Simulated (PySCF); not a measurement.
# Geometry relaxation, with input and output: C$_{2}$H$_{9}$BOSi

C$_{2}$H$_{9}$BOSi, SMILES CBOC[SiH3], computed with PBE0-D3(BJ)/def2-SVP geometry optimisation, gas phase (PySCF 2.14.0).

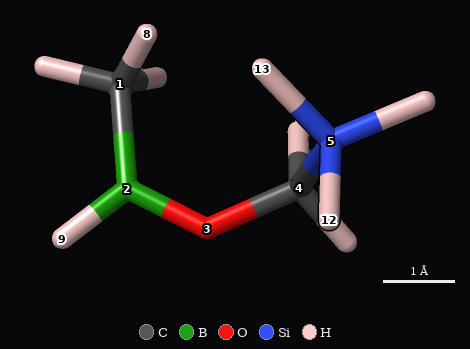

The structure as given in the input (stick view, seen at a tilt; atoms are numbered from 1 in the order of the input). Bond lengths as drawn: B–C 1.60 Å, B–H 1.18 Å, B–O 1.31 Å, C–H 1.07 to 1.13 Å, C–O 1.44 Å, C–Si 1.89 Å and H–Si 1.46 to 1.47 Å.

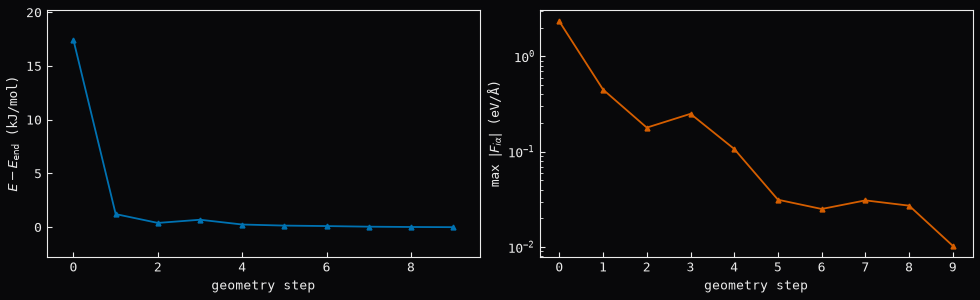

Progress of the relaxation, step by step (steps are counted from 0).

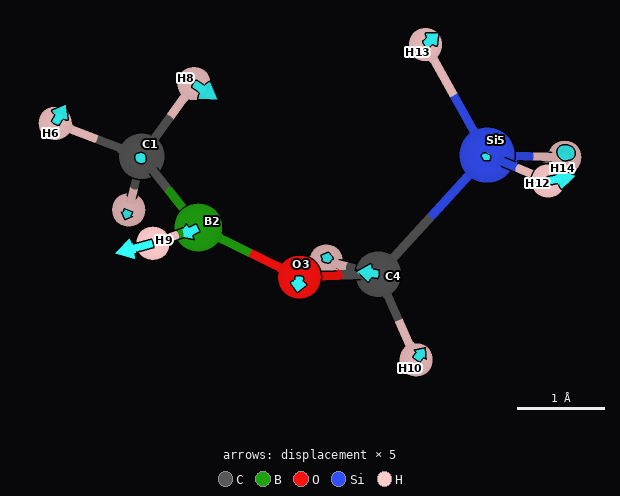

The starting structure with the displacements as teal arrows, magnified 5 times (ball-and-stick view, seen at a tilt). The two geometries are laid on each other by the best rigid fit. H9 moves most after the best rigid fit: 0.099 Å. Largest moves by element: H 0.099 Å, C 0.056 Å, B 0.053 Å, O 0.043 Å, Si 0.019 Å. Among the contacts that change: B2–O3 1.310 → 1.353 Å, Si5–H14 1.456 → 1.495 Å, B2–H9 1.181 → 1.213 Å, C1–H8 1.074 → 1.104 Å. Among the angles that change: Si5–C4–H10 114.1° → 108.8°, O3–C4–H11 107.7° → 112.0°, H7–C1–H8 109.2° → 106.2°. Over 9 geometry steps the energy falls by 17.4 kJ/mol. Largest force component: 2.3 eV/Å at the start, 0.01 eV/Å at the end. (Atoms are counted from 1 in the order of the input.)

These pictures come from the run below.

### Input file
```
{"job": {"xc": "PBE0", "basis": "def2-SVP", "d3": "d3bj", "grid": 1, "shake": 0.01, "kind": "geom"}, "charge": 0, "multiplicity": 1}
C     -1.971880    -0.112650    -0.247650
B     -1.096780     1.172290     0.112800
O      0.068850     1.110430     0.706670
C      0.787520    -0.075240     1.095720
Si     2.026880    -0.524910    -0.262700
H     -2.926690     0.197440    -0.739000
H     -2.241260    -0.661820     0.639410
H     -1.450220    -0.764840    -0.922780
H     -1.438800     2.281500    -0.102460
H      1.242620     0.127420     2.064960
H      0.030460    -0.890910     1.274630
H      2.942520     0.615380    -0.414840
H      1.291250    -0.772580    -1.513810
H      2.728400    -1.716580     0.191790
```

The first line tells a small driver script what to run in PySCF; the rest is the geometry in Å.

Command:
```bash
OMP_NUM_THREADS=1 python <driver script> task.json out
```

### Log
```
step   0  E = -470.65523308  max force = 0.045226
step   1  E = -470.66140194  max force = 0.008729
step   2  E = -470.66171492  max force = 0.003483
step   3  E = -470.66160206  max force = 0.004859
step   4  E = -470.66177149  max force = 0.002081
step   5  E = -470.66180964  max force = 0.000611
step   6  E = -470.66182665  max force = 0.000489
step   7  E = -470.66184833  max force = 0.000600
step   8  E = -470.66185907  max force = 0.000528
step   9  E = -470.66186539  max force = 0.000201
optimisation converged
```

### Trajectory as extended XYZ (Å, eV, eV/Å), 10 frames, from step=0 to step=9
```
14
Properties=species:S:1:pos:R:3:forces:R:3 step=0 energy=-12807.18123
C    -1.9719   -0.1127   -0.2477   -0.7223   1.8073  -0.3778
B    -1.0968    1.1723    0.1128   -1.5261  -0.9923  -0.5986
O     0.0688    1.1104    0.7067    2.3256  -0.3039   1.0677
C     0.7875   -0.0752    1.0957   -1.7997  -0.0159  -0.3647
Si    2.0269   -0.5249   -0.2627   -0.4150   0.3819   0.4553
H    -2.9267    0.1974   -0.7390    0.4936  -0.2123   0.2144
H    -2.2413   -0.6618    0.6394   -0.1354  -0.5684   0.7329
H    -1.4502   -0.7648   -0.9228    0.4849  -0.7274  -0.5688
H    -1.4388    2.2815   -0.1025   -0.3900   0.7551  -0.2516
H     1.2426    0.1274    2.0650    0.3621   0.0912   0.2446
H     0.0305   -0.8909    1.2746    0.6722   0.2677  -0.1552
H     2.9425    0.6154   -0.4148    0.3250   0.2437  -0.1438
H     1.2913   -0.7726   -1.5138   -0.1385  -0.0884  -0.3335
H     2.7284   -1.7166    0.1918    0.4634  -0.6382   0.0792
14
Properties=species:S:1:pos:R:3:forces:R:3 step=1 energy=-12807.34909
C    -1.9789   -0.0453   -0.1764    0.0001  -0.3028  -0.0284
B    -1.1466    1.2122    0.2558    0.3720   0.1462   0.0977
O     0.0636    1.1300    0.8754   -0.4489   0.0170  -0.2354
C     0.7048   -0.0883    1.1804    0.3696   0.1313   0.2864
Si    2.1062   -0.4467   -0.0541   -0.0608  -0.0717  -0.0786
H    -2.9029    0.2226   -0.7021   -0.0773   0.0471  -0.0128
H    -2.2624   -0.6510    0.7085    0.0414   0.0595  -0.1179
H    -1.4031   -0.7185   -0.8442   -0.0495   0.1112   0.1451
H    -1.5210    2.3523    0.0632    0.0291  -0.0574   0.0466
H     1.1246    0.0002    2.2022   -0.0703  -0.0720  -0.1449
H     0.0140   -0.9447    1.1832   -0.1177  -0.0642   0.0527
H     3.0619    0.6922   -0.1559   -0.0101   0.0381   0.0412
H     1.4764   -0.6848   -1.3867    0.0457   0.0062  -0.0684
H     2.8428   -1.6793    0.3667   -0.0234   0.0114   0.0167
14
Properties=species:S:1:pos:R:3:forces:R:3 step=2 energy=-12807.35761
C    -1.9885   -0.0469   -0.1878    0.0161  -0.0620   0.0018
B    -1.1429    1.2043    0.2554    0.1219   0.0940   0.0505
O     0.0623    1.1265    0.8732   -0.1791  -0.0648  -0.0576
C     0.7173   -0.0839    1.1923    0.0601  -0.0192  -0.0149
Si    2.1032   -0.4512   -0.0590   -0.0341  -0.0275  -0.0400
H    -2.9152    0.2352   -0.7067    0.0182   0.0176   0.0161
H    -2.2704   -0.6600    0.6875    0.0055   0.0033  -0.0100
H    -1.4157   -0.7120   -0.8579    0.0081   0.0091   0.0193
H    -1.5160    2.3448    0.0806   -0.0097   0.0052  -0.0078
H     1.1452    0.0104    2.2048   -0.0045   0.0148  -0.0204
H     0.0206   -0.9404    1.2167   -0.0152   0.0051   0.0327
H     3.0507    0.6964   -0.1559   -0.0048   0.0116   0.0223
H     1.4861   -0.6950   -1.3991    0.0236   0.0142   0.0020
H     2.8428   -1.6775    0.3717   -0.0061  -0.0014   0.0060
14
Properties=species:S:1:pos:R:3:forces:R:3 step=3 energy=-12807.35454
C    -1.9498   -0.0536   -0.1812   -0.1733   0.1780  -0.0784
B    -1.1438    1.2284    0.2550    0.0064  -0.2499   0.0218
O     0.0524    1.1348    0.8757    0.1469   0.1009   0.1240
C     0.7016   -0.0813    1.1915   -0.1534  -0.0658  -0.1594
Si    2.0737   -0.4588   -0.0720    0.0056   0.0156   0.0115
H    -2.8817    0.2002   -0.7066    0.0213  -0.0450   0.0007
H    -2.2171   -0.6674    0.6956   -0.0234  -0.0104   0.0519
H    -1.3499   -0.7039   -0.8373    0.0317  -0.0272  -0.0634
H    -1.5296    2.3638    0.0815    0.0070   0.0053  -0.0107
H     1.1365    0.0065    2.1983    0.0534   0.0578   0.0547
H    -0.0102   -0.9278    1.2269    0.0696   0.0462   0.0208
H     3.0288    0.6854   -0.1435    0.0046  -0.0113   0.0018
H     1.4705   -0.6803   -1.4225   -0.0007   0.0137   0.0302
H     2.7981   -1.6951    0.3545    0.0043  -0.0079  -0.0056
14
Properties=species:S:1:pos:R:3:forces:R:3 step=4 energy=-12807.35915
C    -1.9697   -0.0506   -0.1878   -0.0429   0.0801  -0.0165
B    -1.1428    1.2148    0.2564   -0.0022  -0.0886   0.0132
O     0.0559    1.1283    0.8760    0.0508   0.0347   0.0646
C     0.7121   -0.0824    1.1944   -0.0986  -0.0544  -0.1070
Si    2.0848   -0.4573   -0.0684    0.0109   0.0106   0.0125
H    -2.8980    0.2205   -0.7099    0.0130  -0.0175  -0.0022
H    -2.2456   -0.6663    0.6860   -0.0108  -0.0071   0.0267
H    -1.3808   -0.7060   -0.8507    0.0141  -0.0166  -0.0328
H    -1.5224    2.3531    0.0855   -0.0035   0.0096  -0.0135
H     1.1490    0.0135    2.2010    0.0359   0.0410   0.0219
H     0.0067   -0.9325    1.2348    0.0304   0.0110   0.0191
H     3.0336    0.6915   -0.1474    0.0046  -0.0078   0.0029
H     1.4792   -0.6879   -1.4156   -0.0030   0.0109   0.0166
H     2.8176   -1.6877    0.3617    0.0013  -0.0059  -0.0055
14
Properties=species:S:1:pos:R:3:forces:R:3 step=5 energy=-12807.36019
C    -1.9743   -0.0495   -0.1908   -0.0008   0.0130   0.0023
B    -1.1424    1.2097    0.2596    0.0017  -0.0075  -0.0132
O     0.0559    1.1257    0.8809   -0.0011   0.0009   0.0251
C     0.7141   -0.0842    1.1962   -0.0290  -0.0228  -0.0314
Si    2.0861   -0.4563   -0.0678    0.0056   0.0022   0.0039
H    -2.8983    0.2265   -0.7169    0.0036  -0.0025  -0.0015
H    -2.2576   -0.6650    0.6817   -0.0031  -0.0022   0.0044
H    -1.3862   -0.7074   -0.8535    0.0019  -0.0038  -0.0059
H    -1.5193    2.3490    0.0849   -0.0045   0.0033   0.0000
H     1.1576    0.0181    2.2003    0.0172   0.0136   0.0007
H     0.0127   -0.9364    1.2432    0.0084   0.0052   0.0146
H     3.0342    0.6927   -0.1482    0.0034  -0.0038   0.0054
H     1.4759   -0.6854   -1.4124   -0.0004   0.0073  -0.0003
H     2.8212   -1.6867    0.3588   -0.0027  -0.0029  -0.0041
14
Properties=species:S:1:pos:R:3:forces:R:3 step=6 energy=-12807.36065
C    -1.9713   -0.0500   -0.1950    0.0153  -0.0084   0.0079
B    -1.1420    1.2079    0.2627   -0.0107   0.0170  -0.0251
O     0.0542    1.1255    0.8881   -0.0060  -0.0097   0.0164
C     0.7148   -0.0838    1.2006    0.0021  -0.0003  -0.0023
Si    2.0808   -0.4567   -0.0694    0.0014  -0.0017   0.0006
H    -2.8923    0.2265   -0.7257   -0.0017   0.0030  -0.0019
H    -2.2594   -0.6675    0.6748    0.0002   0.0000  -0.0031
H    -1.3795   -0.7064   -0.8565   -0.0027  -0.0002   0.0037
H    -1.5204    2.3470    0.0885   -0.0020  -0.0004   0.0053
H     1.1683    0.0239    2.2002    0.0051   0.0034  -0.0057
H     0.0147   -0.9358    1.2580   -0.0013  -0.0037   0.0088
H     3.0318    0.6899   -0.1488    0.0035  -0.0022   0.0047
H     1.4654   -0.6793   -1.4125    0.0002   0.0054  -0.0052
H     2.8141   -1.6903    0.3509   -0.0033  -0.0021  -0.0039
14
Properties=species:S:1:pos:R:3:forces:R:3 step=7 energy=-12807.36124
C    -1.9602   -0.0525   -0.2033    0.0230  -0.0217   0.0050
B    -1.1411    1.2067    0.2688   -0.0229   0.0282  -0.0270
O     0.0499    1.1270    0.9044   -0.0043  -0.0146   0.0047
C     0.7153   -0.0811    1.2108    0.0309   0.0220   0.0230
Si    2.0666   -0.4575   -0.0741   -0.0043  -0.0052  -0.0022
H    -2.8757    0.2220   -0.7442   -0.0048   0.0064  -0.0009
H    -2.2565   -0.6740    0.6612    0.0029   0.0029  -0.0073
H    -1.3581   -0.7046   -0.8601   -0.0065   0.0025   0.0111
H    -1.5248    2.3447    0.0974    0.0019  -0.0038   0.0100
H     1.1881    0.0343    2.2010   -0.0106  -0.0066  -0.0084
H     0.0165   -0.9322    1.2877   -0.0061  -0.0120  -0.0002
H     3.0276    0.6810   -0.1491    0.0035  -0.0005   0.0021
H     1.4402   -0.6618   -1.4148    0.0007   0.0034  -0.0066
H     2.7918   -1.7011    0.3304   -0.0033  -0.0014  -0.0034
14
Properties=species:S:1:pos:R:3:forces:R:3 step=8 energy=-12807.36153
C    -1.9507   -0.0547   -0.2083    0.0150  -0.0151  -0.0028
B    -1.1407    1.2070    0.2726   -0.0165   0.0160  -0.0116
O     0.0465    1.1289    0.9159   -0.0013  -0.0106  -0.0036
C     0.7154   -0.0786    1.2176    0.0272   0.0213   0.0205
Si    2.0561   -0.4575   -0.0779   -0.0045  -0.0032  -0.0015
H    -2.8631    0.2170   -0.7560   -0.0032   0.0045   0.0000
H    -2.2514   -0.6782    0.6532    0.0020   0.0036  -0.0043
H    -1.3412   -0.7041   -0.8607   -0.0051   0.0023   0.0089
H    -1.5288    2.3440    0.1047    0.0023  -0.0029   0.0087
H     1.1985    0.0392    2.2024   -0.0128  -0.0062  -0.0045
H     0.0171   -0.9293    1.3044   -0.0036  -0.0112  -0.0040
H     3.0271    0.6728   -0.1482    0.0027  -0.0002   0.0004
H     1.4224   -0.6454   -1.4176    0.0004   0.0028  -0.0037
H     2.7724   -1.7104    0.3135   -0.0026  -0.0012  -0.0025
14
Properties=species:S:1:pos:R:3:forces:R:3 step=9 energy=-12807.36170
C    -1.9446   -0.0561   -0.2106    0.0029  -0.0029  -0.0084
B    -1.1408    1.2076    0.2751   -0.0025   0.0003   0.0072
O     0.0442    1.1301    0.9230    0.0006  -0.0036  -0.0103
C     0.7156   -0.0770    1.2211    0.0088   0.0084   0.0086
Si    2.0504   -0.4566   -0.0805   -0.0014   0.0008   0.0000
H    -2.8554    0.2134   -0.7624   -0.0004   0.0013   0.0002
H    -2.2480   -0.6795    0.6500   -0.0006   0.0024   0.0004
H    -1.3310   -0.7049   -0.8591   -0.0013   0.0006   0.0027
H    -1.5318    2.3439    0.1108    0.0002  -0.0005   0.0049
H     1.2019    0.0397    2.2041   -0.0072  -0.0022   0.0009
H     0.0178   -0.9282    1.3099    0.0013  -0.0058  -0.0045
H     3.0306    0.6663   -0.1451    0.0015  -0.0004   0.0000
H     1.4129   -0.6297   -1.4205   -0.0004   0.0026  -0.0002
H     2.7577   -1.7179    0.3001   -0.0015  -0.0010  -0.0015
```

### Key numbers

- outcome: converged
- total energy: −470.661865 hartree
- dipole moment: 1.82 D
- point group: C1
- hardware: 1 CPU thread, shared host
- wall time: 46 s
- peak memory: 0.5 GiB

Hardware used: one thread of Arm Neoverse V2. The machine was shared with other jobs.
